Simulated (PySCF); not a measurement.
BSiNH₂: geometry relaxation

BSiNH₂, computed with RKS PBE-D4/def2-SVP, density fitting (PySCF 2.14.0).

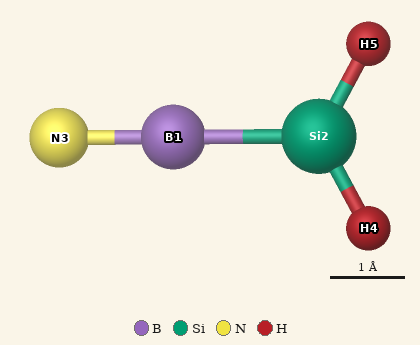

**Figure 1.** The input geometry (ball-and-stick view, seen on its broad side; atoms are numbered from 1 in the order of the input).

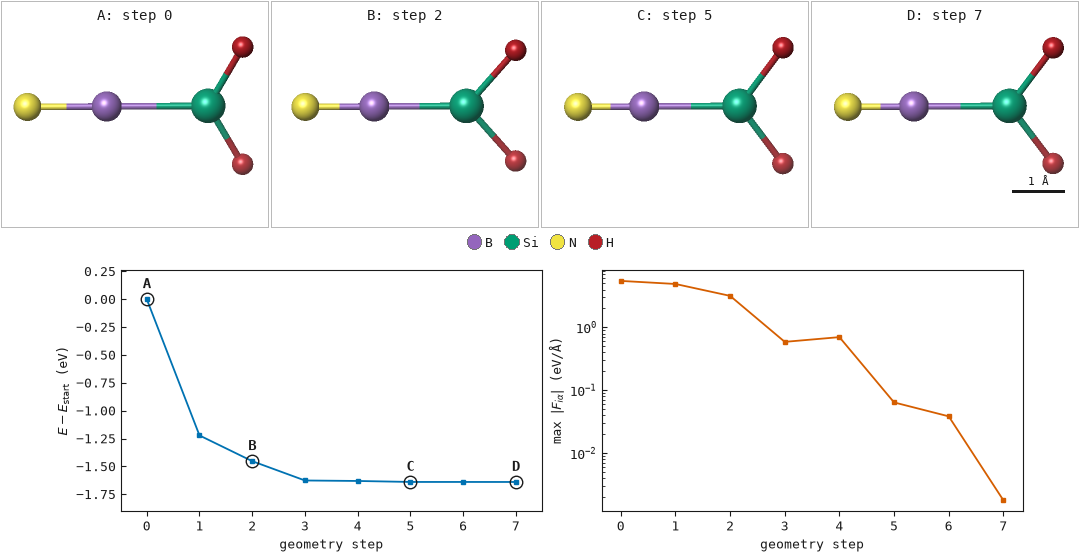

**Figure 2.** Frames of the relaxation (ball-and-stick view, seen at a tilt) above the curves, on which the letters mark them (the first geometry is step 0 here and step 1 in the log).

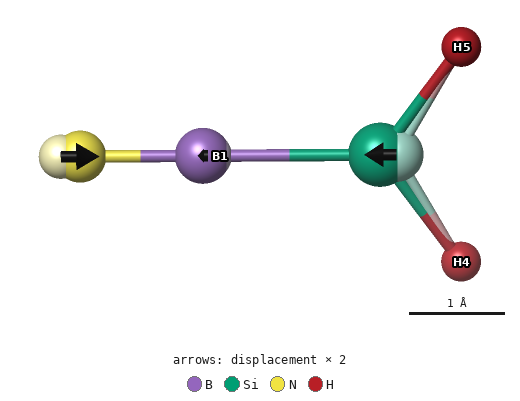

**Figure 3.** Start (faint) and end (solid) with the displacements as black arrows, magnified 2 times (ball-and-stick view, seen at a tilt). The two geometries are laid on each other by the best rigid fit. Over 7 geometry steps the energy falls by 1.639 eV. Largest force component: 5.5 eV/Å at the start, 0.0018 eV/Å at the end. The atom that moves furthest after the best rigid fit is N3 (0.20 Å). Largest moves by element: N 0.20 Å, Si 0.17 Å, B 0.06 Å, H 0.02 Å. Among the contacts that change: B1–N3 1.550 → 1.291 Å, B1–Si2 1.981 → 1.867 Å, Si2–H4 1.420 → 1.500 Å. Among the angles that change: H4–Si2–H5 123.4° → 110.6°, B1–Si2–H4 118.3° → 124.7°. (Atoms are counted from 1 in the order of the input.)

The input and output of the run follow.

### Input file
```python
import json, numpy as np
from pyscf import gto, scf, dft, mp, cc
EV, BOHR = 27.211386245988, 0.529177210903
mol = gto.M(atom="""
B 0.596541 -0.748535 0.543173
Si -0.495137 0.585859 -0.433327
N 1.449913 -1.793007 1.306937
H -1.586464 0.121544 -1.214236
H -0.146080 1.957326 -0.316548
""", basis="def2-svp", charge=0, spin=0, max_memory=4335, verbose=0)
def mean_field(mol, dm=None):
    mf = dft.RKS(mol, xc="pbe").density_fit()
    mf.conv_tol = 1e-9; mf.grids.level = 4
    mf.kernel(dm0=dm)
    if not mf.converged: mf = mf.newton().run(mf.mo_coeff, mf.mo_occ)
    assert mf.converged
    return mf
def d4(mol):
    from pyscf.dispersion.dftd4 import DFTD4Dispersion
    real = gto.M(atom=[(mol.atom_pure_symbol(i), mol.atom_coord(i)) for i in range(5)], unit='B', charge=mol.charge, spin=None, basis='def2-svp', verbose=0)
    r = DFTD4Dispersion(real, xc="pbe", atm=True).get_dispersion(grad=True); return r["energy"], r["gradient"]
def energy_and_gradient(mol, dm=None):
    mf = mean_field(mol, dm); e, g = d4(mol)
    return mf, (mf.e_tot + e) * EV, (mf.nuc_grad_method().kernel()[:5] + g) * EV / BOHR
out = {}
# rational-function steps on a BFGS-updated Hessian; the first Hessian (eV/A^2) comes from GFN2-xTB
H = np.load("h0.npy"); x = mol.atom_coords(unit="A").ravel(); dm = old = None; trust = 0.2; steps = []
for it in range(90):
    mol.set_geom_(x.reshape(-1, 3), unit="A"); mf, e, g = energy_and_gradient(mol, dm); g = g.ravel(); dm = mf.make_rdm1()
    print(f"relax step {it + 1}: E = {e:.6f} eV, largest force component {abs(g).max():.4f} eV/A", flush=True); steps.append([e, x.reshape(-1, 3).tolist(), (-g).reshape(-1, 3).tolist()])
    if abs(g).max() < 0.03: out['converged'] = True; break
    if old is not None:
        s, z = x - old[0], g - old[1]
        if s @ z > 1e-8: H = H + np.outer(z, z) / (s @ z) - np.outer(H @ s, H @ s) / (s @ H @ s)
        trust = max(0.03, trust / 2) if e > old[2] + 1e-4 else min(0.35, trust * 1.3)
    w, V = np.linalg.eigh(H); w = np.maximum(abs(w), 0.08); f = V.T @ g; M = np.diag(np.append(w, 0.0)); M[-1, :-1] = M[:-1, -1] = f
    dx = V @ (-f / (w - np.linalg.eigvalsh(M)[0])); big = np.linalg.norm(dx.reshape(-1, 3), axis=1).max(); dx *= min(1, trust / big)
    old = (x, g, e); x = x + dx
out.update(energy=e, forces=steps[-1][2], positions=steps[-1][1], steps=steps)
out['s2'] = mf.spin_square()[0]; out['nelec'] = mol.nelec
print(f"Total energy {out['energy']:.6f} eV, <S^2> {out['s2']:.4f}")
json.dump(out, open("out.json", "w"), default=float)
```

Command:
```bash
OMP_NUM_THREADS=2 python run.py
```

### Output
```
relax step 1: E = -10060.402341 eV, largest force component 5.4780 eV/A
relax step 2: E = -10061.624425 eV, largest force component 4.8956 eV/A
relax step 3: E = -10061.855133 eV, largest force component 3.1690 eV/A
relax step 4: E = -10062.028429 eV, largest force component 0.5895 eV/A
relax step 5: E = -10062.032760 eV, largest force component 0.7010 eV/A
relax step 6: E = -10062.041555 eV, largest force component 0.0644 eV/A
relax step 7: E = -10062.041599 eV, largest force component 0.0387 eV/A
relax step 8: E = -10062.041773 eV, largest force component 0.0018 eV/A
Total energy -10062.041773 eV, <S^2> 0.0000
```

### Trajectory as extended XYZ (Å, eV, eV/Å), 8 frames, from step=1 to step=8
```
5
Properties=species:S:1:pos:R:3:forces:R:3 step=1 energy=-10060.40234
B     0.5965   -0.7485    0.5432    3.5550  -4.3532   3.1825
Si   -0.4951    0.5859   -0.4333    2.0938  -2.5590   1.8728
N     1.4499   -1.7930    1.3069   -4.4760   5.4780  -4.0056
H    -1.5865    0.1215   -1.2142   -1.2845  -0.1723  -0.9597
H    -0.1461    1.9573   -0.3165    0.1112   1.6062  -0.0899
5
Properties=species:S:1:pos:R:3:forces:R:3 step=2 energy=-10061.62442
B     0.6620   -0.8287    0.6018   -4.0020   4.8956  -3.5809
Si   -0.4527    0.5340   -0.3954    2.0936  -2.5593   1.8726
N     1.3398   -1.6582    1.2084    2.7022  -3.3070   2.4185
H    -1.5782    0.1292   -1.2088   -0.8217  -0.0558  -0.6198
H    -0.1521    1.9469   -0.3200    0.0277   1.0264  -0.0904
5
Properties=species:S:1:pos:R:3:forces:R:3 step=3 energy=-10061.85513
B     0.6232   -0.7814    0.5672    2.5898  -3.1690   2.3178
Si   -0.3705    0.4335   -0.3219   -1.3191   1.6119  -1.1800
N     1.3647   -1.6889    1.2308   -1.7760   2.1737  -1.5895
H    -1.5794    0.2134   -1.2188    0.2584  -0.3009   0.2295
H    -0.2195    1.9465   -0.3712    0.2467  -0.3158   0.2222
5
Properties=species:S:1:pos:R:3:forces:R:3 step=4 energy=-10062.02843
B     0.6245   -0.7831    0.5685    0.2885  -0.3540   0.2585
Si   -0.4142    0.4867   -0.3609    0.3516  -0.4300   0.3147
N     1.3430   -1.6626    1.2117   -0.4815   0.5895  -0.4309
H    -1.5842    0.1279   -1.2132   -0.1196   0.0459  -0.0961
H    -0.1510    1.9541   -0.3200   -0.0392   0.1486  -0.0460
5
Properties=species:S:1:pos:R:3:forces:R:3 step=5 energy=-10062.03276
B     0.6317   -0.7926    0.5753   -0.5730   0.7010  -0.5129
Si   -0.3960    0.4643   -0.3444   -0.0657   0.0794  -0.0587
N     1.3339   -1.6524    1.2042    0.5687  -0.6962   0.5093
H    -1.5808    0.1541   -1.2134    0.0249  -0.0552   0.0250
H    -0.1719    1.9491   -0.3352    0.0449  -0.0292   0.0374
5
Properties=species:S:1:pos:R:3:forces:R:3 step=6 energy=-10062.04155
B     0.6236   -0.7835    0.5688    0.0523  -0.0644   0.0469
Si   -0.4023    0.4719   -0.3501   -0.0128   0.0145  -0.0111
N     1.3341   -1.6537    1.2055   -0.0135   0.0166  -0.0120
H    -1.5815    0.1368   -1.2123   -0.0174   0.0109  -0.0146
H    -0.1579    1.9503   -0.3249   -0.0088   0.0224  -0.0092
5
Properties=species:S:1:pos:R:3:forces:R:3 step=7 energy=-10062.04160
B     0.6267   -0.7883    0.5725   -0.0039   0.0043  -0.0034
Si   -0.4021    0.4712   -0.3498    0.0196  -0.0255   0.0180
N     1.3371   -1.6590    1.2098   -0.0315   0.0387  -0.0282
H    -1.5835    0.1447   -1.2149    0.0057  -0.0119   0.0055
H    -0.1641    1.9523   -0.3302    0.0099  -0.0057   0.0081
5
Properties=species:S:1:pos:R:3:forces:R:3 step=8 energy=-10062.04177
B     0.6248   -0.7864    0.5712   -0.0012   0.0011  -0.0010
Si   -0.4023    0.4712   -0.3498    0.0005  -0.0015   0.0006
N     1.3346   -1.6565    1.2082    0.0008  -0.0010   0.0008
H    -1.5829    0.1409   -1.2139   -0.0009  -0.0005  -0.0007
H    -0.1612    1.9513   -0.3279    0.0006   0.0018   0.0002
```

### Summary

| quantity | value |
| --- | --- |
| outcome | converged |
| total energy | −10062.0418 eV |
| largest force (length of the vector) at the end | 0.002 eV/Å |
| hardware | 2 threads of Arm Neoverse V1, 23 GiB of memory available, shared host |
| wall time | 24 s (CPU time 43 s) |
| peak memory | 0.56 GiB |
